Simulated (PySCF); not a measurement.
**C₆H₁₂ClFSi: density, localisation and related maps**

Input file:

```
{"job": {"kind": "nmr", "xc": "PBE0", "basis": "pcSseg-1"}, "charge": 0, "multiplicity": 1}
F      2.212876     0.017149     1.964093
C      2.817555    -0.506277     0.856408
Cl     3.470613     0.845997    -0.108760
Si     1.565869    -1.524270    -0.215361
C      0.320053    -0.318955    -0.988174
C     -0.429844     0.534334     0.027427
C     -1.609281     1.368108    -0.508718
C     -2.477641     0.852661     0.648294
C     -1.400317    -0.193621     0.972675
H      3.679695    -1.072621     1.218504
H      2.390841    -2.191568    -1.223386
H      0.958927    -2.478192     0.715459
H      0.841829     0.344045    -1.683376
H     -0.403822    -0.883526    -1.579925
H      0.272557     1.157545     0.581309
H     -1.955091     1.021906    -1.481420
H     -1.455252     2.444265    -0.552370
H     -2.602883     1.588223     1.439969
H     -3.454879     0.460840     0.373311
H     -1.091142    -0.260735     2.013099
H     -1.659584    -1.188365     0.613391
```

Launched as:

```sh
OMP_NUM_THREADS=1 python probes_run.py task.json out
```

Geometry: GFN2-xTB.

All numbers below come from PBE0/pcSseg-1, SCF density, gas phase, non-relativistic (PySCF).

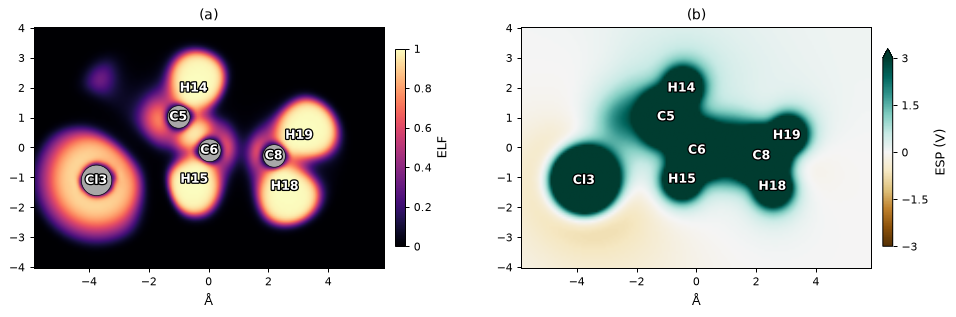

Figure 1. (a) electron localisation function; (b) electrostatic potential on the plane of atoms H18, C8 and H19. Grey discs cover the atomic cores in the ELF map.

Question: Describe what can be read from this map.

Answer: Atoms in the plane: Cl, C and H.
C–C (1.52 Å): the ELF peaks at about 0.95 between the atoms (a covalent bond).
C–H (1.09 Å): the ELF climbs to about 1 towards the hydrogen, as it does in any bond to H (a covalent bond by its length).
The ELF also peaks beside Cl3, away from the bonds: lone-pair regions.
In this plane, outside the dense part of the molecule, the potential is most negative (−0.7 V) near Cl3.

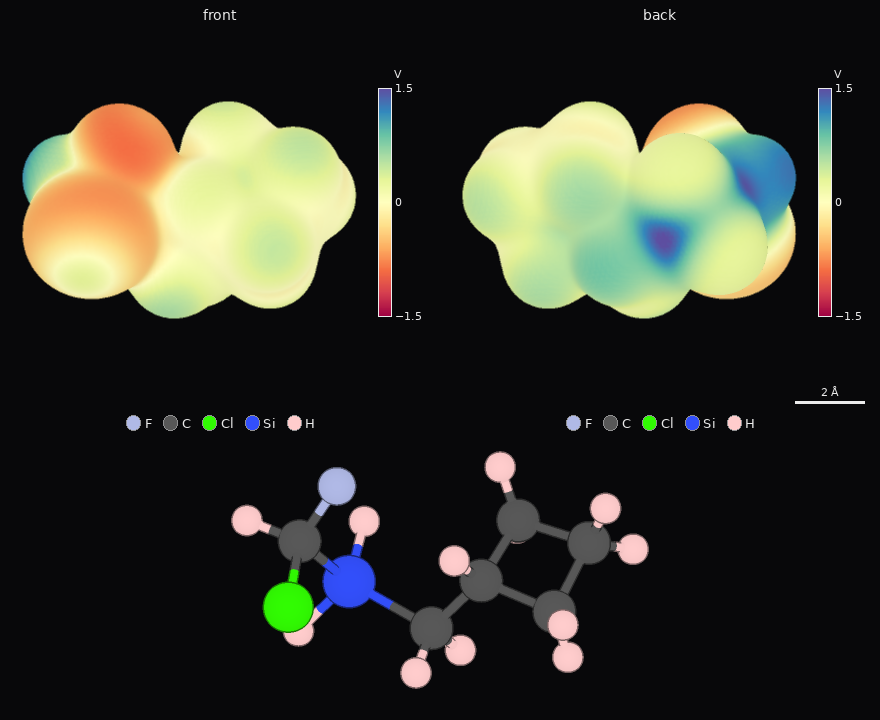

Figure 2. The electrostatic potential painted on the density surface at 0.002 e/bohr³, seen from the front and from behind; the colour scale runs from red (negative) to blue (positive). The bare structure is drawn below in the same view.

Question: Where is the surface potential most negative and most positive?

Answer: The most negative region (about −0.9 V, or −21 kcal/mol for a unit charge) lies over F1, the most positive (about +1.4 V, or +32 kcal/mol for a unit charge) over Si4. Cl3 shows a σ-hole: about +0.3 V at the tip opposite its bond, against about −0.4 V, or −9 kcal/mol for a unit charge on its flanks.

Question: What dipole moment does the calculation give?

Answer: Its dipole moment is 1.80 D.

The PBE0/pcSseg-1 NMR shielding run behind this (21 atoms in its input) took 60 s of wall time on one thread of Arm Neoverse V2, with a peak memory of 1 GiB. The host was shared with other jobs, which can slow a run.
